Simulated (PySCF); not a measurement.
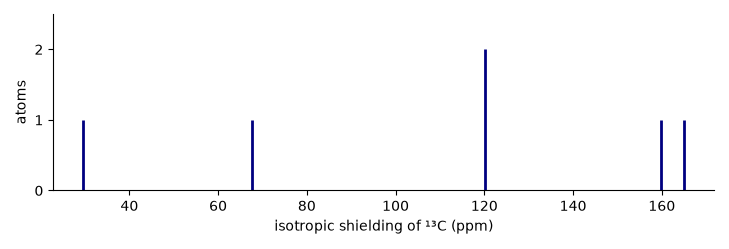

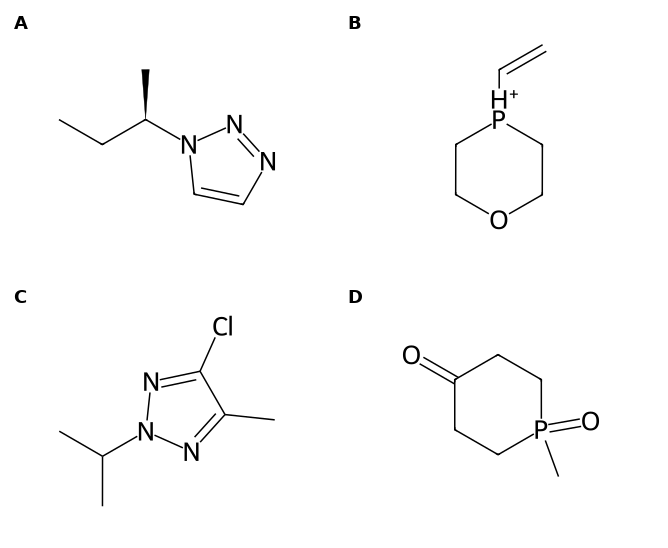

The sticks are computed shieldings of one of the molecules, for one fixed geometry (GFN2-xTB) with near-equal lines merged to their mean. Low shielding means a high chemical shift. Method: GIAO PBE0/pcSseg-1 NMR shielding, non-relativistic, gas phase (PySCF 2.14.0).

Match the spectrum to a structure.

Answer. B, `C=C[PH+]1CCOCC1`. Its 6 C atoms give lines at 29.6, 67.6, 120.2 (2 atoms), 159.8, 165.0 ppm.

The geometry is semi-empirical. Around P such bond lengths and angles can be off by a tenth of an ångström or more and by several degrees, and values that hang on the shape move with them.

Run times: 4 timed runs behind this (PBE0/pcSseg-1 NMR shielding; inputs of 20 atoms) took 34 to 43 s of wall time each, on one thread of Arm Neoverse V1 or Arm Neoverse V2. The hosts were shared with other jobs, which can slow a run.
